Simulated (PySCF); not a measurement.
Geometry relaxation of GeBH$_{5}$

The run: geometry relaxation of GeBH$_{5}$, SMILES [BH2][GeH3]. Method and program: PBE0-D3(BJ)/def2-SVP geometry optimisation, gas phase (PySCF 2.14.0).

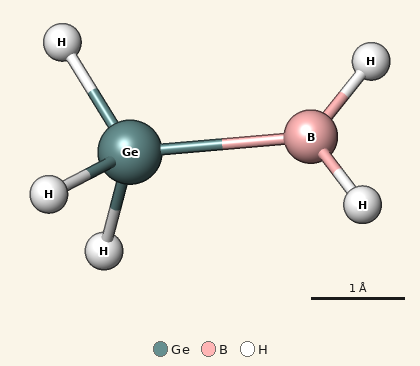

Figure 1. The structure as given in the input (ball-and-stick view, seen at a tilt). Sticks mark near contacts.

### Key numbers

```json
{"quantity": "outcome", "value": "converged"}
{"quantity": "total energy", "value": "−2104.218582 hartree"}
{"quantity": "dipole moment", "value": "0.48 D"}
{"quantity": "point group", "value": "C1"}
{"quantity": "hardware", "value": "1 CPU thread, shared host"}
{"quantity": "wall time", "value": "5.6 s"}
{"quantity": "peak memory", "value": "0.36 GiB"}
```

### Input file
```
{"job": {"xc": "PBE0", "basis": "def2-SVP", "d3": "d3bj", "grid": 2, "kind": "geom", "shake": 0.01}, "charge": 0, "multiplicity": 1}
Ge    -0.576772    -0.344061    -0.322837
B      0.994164     0.471124     0.565468
H     -0.350786    -1.316503    -1.420087
H     -1.396590     0.709887    -1.036692
H     -1.601892    -1.017385     0.531535
H      0.979894     0.766317     1.696489
H      1.982600     0.696616    -0.036723
```

The first line tells a small driver script what to run in PySCF; the rest is the geometry in Å.

Launched with:
```bash
OMP_NUM_THREADS=1 python <driver script> task.json out
```

### The program's output
```
step   0  E = -2104.21163736  max force = 0.018653
step   1  E = -2104.21839116  max force = 0.004266
step   2  E = -2104.21857725  max force = 0.000620
step   3  E = -2104.21858161  max force = 0.000266
optimisation converged
```

### Trajectory as extended XYZ (Å, eV, eV/Å), 4 frames, from step=0 to step=3
```
7
Properties=species:S:1:pos:R:3:forces:R:3 step=0 energy=-57258.51513
Ge   -0.5768   -0.3441   -0.3228   -0.6965   0.0275  -0.1990
B     0.9942    0.4711    0.5655    0.3472   0.0045  -0.0992
H    -0.3508   -1.3165   -1.4201    0.5214  -0.7601  -0.8160
H    -1.3966    0.7099   -1.0367   -0.1941   0.6850  -0.2096
H    -1.6019   -1.0174    0.5315   -0.4861  -0.3635   0.7738
H     0.9799    0.7663    1.6965   -0.0696   0.2629   0.9592
H     1.9826    0.6966   -0.0367    0.5778   0.1438  -0.4091
7
Properties=species:S:1:pos:R:3:forces:R:3 step=1 energy=-57258.69891
Ge   -0.6706   -0.3829   -0.3695   -0.2193  -0.0477  -0.1293
B     0.9764    0.4481    0.5485   -0.0483   0.0001  -0.0148
H    -0.3129   -1.3969   -1.4912   -0.0209   0.1249   0.1501
H    -1.4495    0.7797   -1.0662    0.1305  -0.1649   0.1238
H    -1.6683   -1.0737    0.6023    0.1550   0.1042  -0.1258
H     0.9474    0.7618    1.7144    0.0058  -0.0050  -0.0023
H     1.9801    0.6784   -0.0826   -0.0027  -0.0117  -0.0018
7
Properties=species:S:1:pos:R:3:forces:R:3 step=2 energy=-57258.70398
Ge   -0.6734   -0.3826   -0.3716   -0.0319  -0.0145  -0.0255
B     0.9697    0.4476    0.5464   -0.0015  -0.0042  -0.0002
H    -0.3110   -1.3893   -1.4826    0.0145   0.0068   0.0126
H    -1.4424    0.7720   -1.0583    0.0053   0.0076   0.0069
H    -1.6594   -1.0672    0.5949    0.0082   0.0021   0.0071
H     0.9455    0.7605    1.7125    0.0008   0.0022   0.0001
H     1.9736    0.6734   -0.0858    0.0046   0.0000  -0.0009
7
Properties=species:S:1:pos:R:3:forces:R:3 step=3 energy=-57258.70410
Ge   -0.6750   -0.3825   -0.3724   -0.0137  -0.0029  -0.0084
B     0.9685    0.4471    0.5457    0.0021   0.0000   0.0003
H    -0.3075   -1.3887   -1.4812    0.0072  -0.0011   0.0001
H    -1.4426    0.7735   -1.0576    0.0006   0.0037   0.0023
H    -1.6585   -1.0674    0.5960    0.0009  -0.0008   0.0046
H     0.9448    0.7605    1.7117    0.0010   0.0018   0.0006
H     1.9728    0.6719   -0.0866    0.0020  -0.0007   0.0006
```

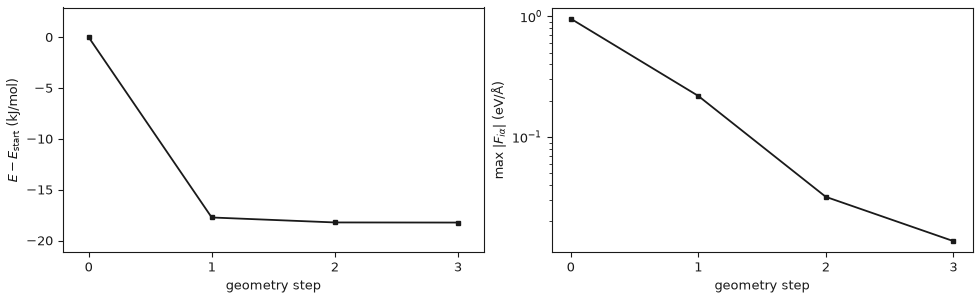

Figure 2. Progress of the relaxation, step by step (steps are counted from 0).

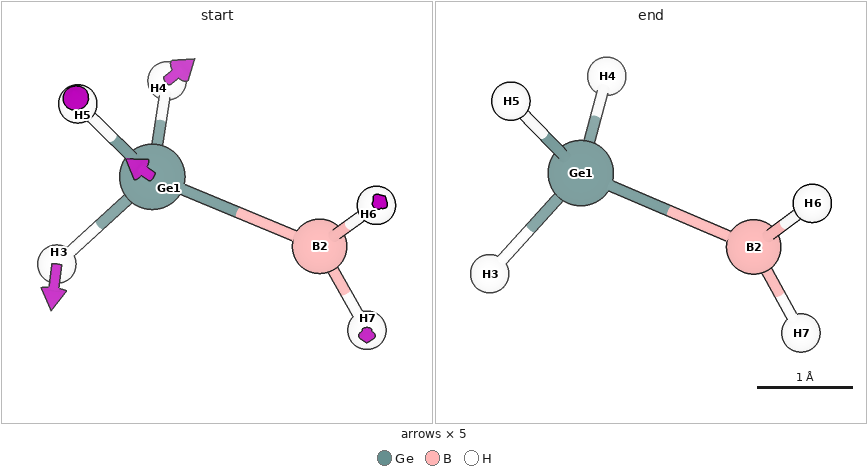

Figure 3. Before (left) and after (right) the relaxation, at one scale (ball-and-stick view, seen at a tilt). The pink arrows give the displacements, magnified 5 times. After 3 geometry steps the energy has fallen by 18.2 kJ/mol. Largest force component: 0.96 eV/Å at the start, 0.014 eV/Å at the end. The atom that moves furthest after the best rigid fit is H3 (0.10 Å). By element the largest moves are H 0.10 Å, Ge 0.08 Å, B 0.01 Å. Distances before and after: Ge1–B2 1.980 → 2.057 Å, Ge1–H3 1.483 → 1.542 Å, Ge1–H5 1.495 → 1.541 Å, B2–H6 1.169 → 1.208 Å. Among the angles that change: H3–Ge1–H4 101.0° → 106.7°, B2–Ge1–H3 118.7° → 113.2°, H3–Ge1–H5 103.4° → 108.3°. (Atoms are counted from 1 in the order of the input.)

Hardware used: one thread of Intel Xeon 6975P-C. The machine was shared with other jobs.
